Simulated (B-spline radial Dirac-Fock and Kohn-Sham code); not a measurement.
The ion Th³⁺, configuration [Rn] 5f1, inside a Watson sphere of charge −3 and radius 1.6 Å that stands in for a crystal. Computed with a B-spline radial code: Dirac–Fock ΔSCF (average of configuration, Fermi nucleus, Breit and QED terms, no correlation). Open shells are averaged over j.

Before looking at the plot, say what to expect. Its caption: Bars give the relaxation, Breit and QED contributions (eV) to the binding energies of the deepest subshells, counted from the Koopmans value, on an axis that is logarithmic beyond ±1 eV.

For 1s (bound by 109.64 keV) relaxation contributes −114 eV, the Breit interaction −445 eV and QED −237 eV, so Breit is the largest correction there. For 4p3/2 the three are −26.5 eV, −1.8 eV and −0.30 eV. Relaxation is largest in size for 1s.

The computed plot:

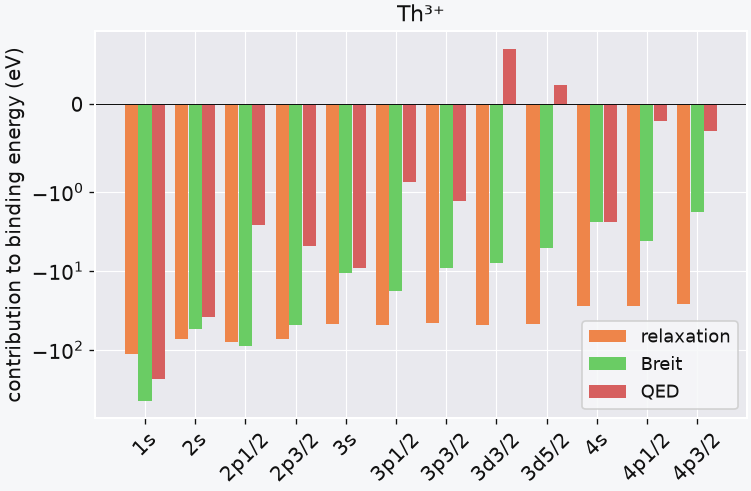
